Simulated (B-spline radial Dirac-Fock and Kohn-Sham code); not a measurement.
Atomic Ac, O5 (5d5/2) edge at 80.0 eV. The calculation used first Born approximation, a Dirac–Hartree–Slater potential with a Latter tail, continuum alone (no white lines) (a radial B-spline solver).

Predict the main features of the following plot. The generalised oscillator strength of one subshell against momentum transfer and energy above the edge (a Bethe surface; one row an energy, not to scale).

At 125 eV above the edge the optical limit (small q) is 1.67 keV⁻¹; the strength rises to 25.7 keV⁻¹ at q ≈ 2.5 bohr⁻¹ and has dropped to half near q ≈ 3.9 bohr⁻¹. At 6 eV above the edge the optical limit is 57.3 keV⁻¹.

Here it is:

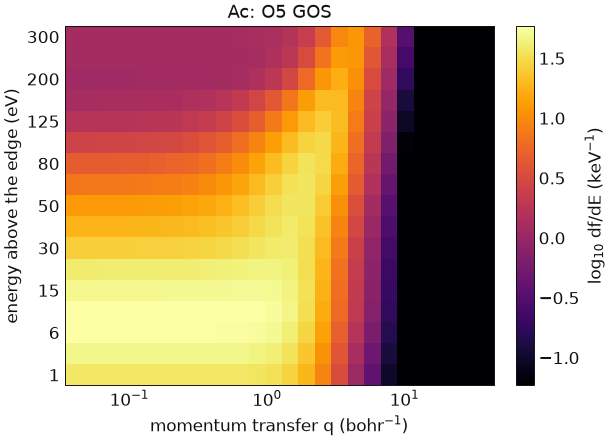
